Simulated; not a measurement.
## Electronic structure of C3H9AlB2 (SMILES C[B]1C[BH][Al]1[CH3]) in real space

```yaml
atoms:
  - { symbol: C, position_ang: [-0.5907, -2.1692, 0.9103] }
  - { symbol: B, position_ang: [0.0278, -0.8981, 0.2481] }
  - { symbol: C, position_ang: [1.4605, -0.8768, -0.4251] }
  - { symbol: B, position_ang: [1.8470, 0.5249, 0.0376] }
  - { symbol: Al, position_ang: [-0.1250, 1.2248, -0.0993] }
  - { symbol: C, position_ang: [-1.3379, 2.6610, -0.6369] }
  - { symbol: H, position_ang: [-0.1613, -3.1134, 0.5606] }
  - { symbol: H, position_ang: [-1.6796, -2.2211, 0.8580] }
  - { symbol: H, position_ang: [-0.3380, -2.0946, 1.9789] }
  - { symbol: H, position_ang: [2.1022, -1.7520, -0.5318] }
  - { symbol: H, position_ang: [0.6813, -0.8621, -1.2709] }
  - { symbol: H, position_ang: [2.8366, 0.6825, 0.6938] }
  - { symbol: H, position_ang: [-0.9478, 3.6475, -0.3735] }
  - { symbol: H, position_ang: [-1.4658, 2.6456, -1.7253] }
  - { symbol: H, position_ang: [-2.3314, 2.5500, -0.1951] }
```

Geometry: PBE0-D4/def2-TZVP.

Method: RKS PBE0-D4/def2-TZVPP.

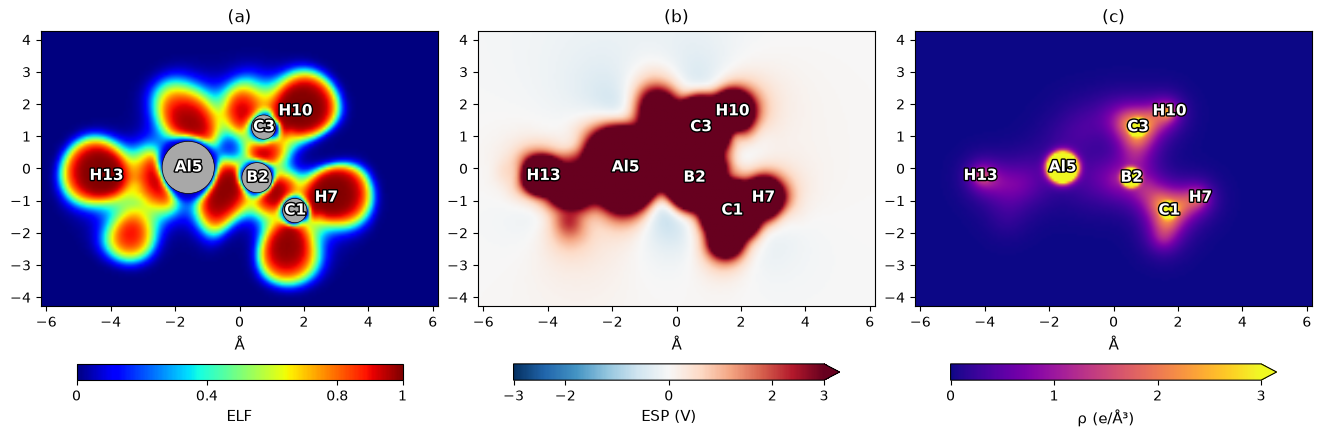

Figure 1. (a) electron localisation function; (b) electrostatic potential; (c) total electron density on the plane of atoms C3, B2 and Al5. Grey discs cover the atomic cores in the ELF map.

Q: Read the bonding off the picture.

A:
- The plane passes through C, B, Al and H nuclei.
- C–H (1.09 Å): the density is about 2 e/Å³ at the midpoint; the ELF climbs to about 1 towards the hydrogen, as it does in any bond to H: an ordinary covalent bond to hydrogen.
- C–B (1.58 Å): ρ is about 1.3 e/Å³ halfway; the ELF peaks at about 0.90 between the atoms: localised, covalent bonding.
- Al–B (2.16 Å): ρ is about 0.52 e/Å³ halfway; the ELF peaks at about 0.95 between the atoms: a shared electron pair.
- In this plane, outside the dense part of the molecule, the potential is most negative (−0.6 V) near C1.

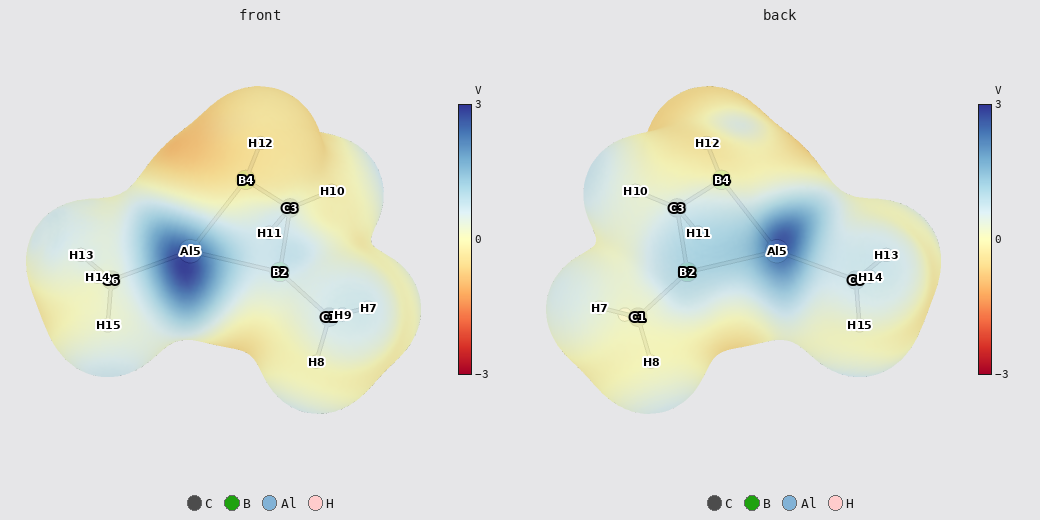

Figure 2. The electrostatic potential painted on the density surface at 0.002 e/bohr³, seen from the front and from behind; the colour scale runs from red (negative) to blue (positive).

Q: Which sites attract a positive test charge, and which a negative one?

A: A positive charge is drawn to the negative regions and a negative charge to the positive ones. The most negative region (about −0.9 V, or −21 kcal/mol for a unit charge) lies over H12, the most positive (about +2.7 V, or +62 kcal/mol for a unit charge) over Al5.

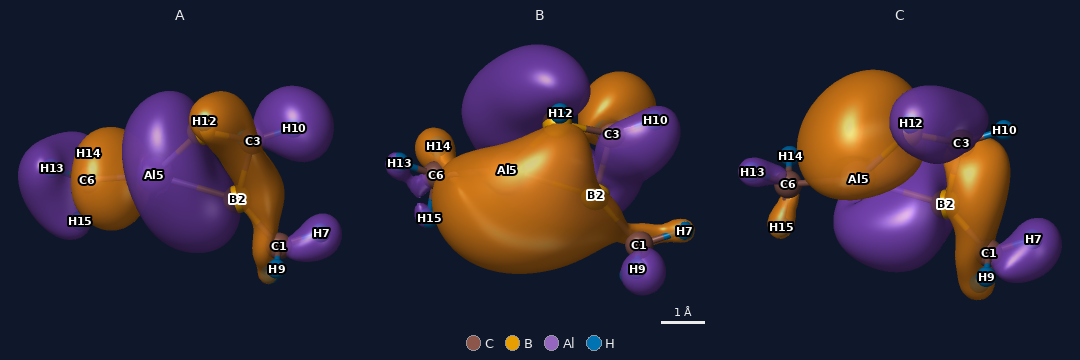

Figure 3. Three frontier orbitals at ±0.06 Å⁻³ᐟ² (orange and purple are the two phases), in no order.

Q: Which picture is the HOMO−1, the HOMO and the LUMO?

A: A is the HOMO−1 (−7.15 eV). Its weight (Hirshfeld) is mainly on Al5 (about 25 %), C6 (about 20 %), B4 (about 15 %), B2 (about 15 %) and C3 (about 10 %). C is the HOMO (−5.68 eV). By Hirshfeld shares it lies mainly on Al5 (about 30 %), B4 (about 25 %) and B2 (about 25 %). B is the LUMO (−1.82 eV). Its weight (Hirshfeld) is mainly on Al5 (about 40 %), B4 (about 15 %), B2 (about 15 %) and C3 (about 10 %).

Q: What is the HOMO–LUMO gap?

A: 3.86 eV between the orbital energies.

Cost: the PBE0-D4/def2-TZVPP single point behind this (15 atoms in its input) took 3.3 s (wall time) on 4 threads of Intel Xeon 6975P-C. The command was `dft run in.yaml --threads 4 --pin off --events-out ev --progress --plain --max-ram 10444MiB`. The host was shared, so the time is rough. The program was a development build.
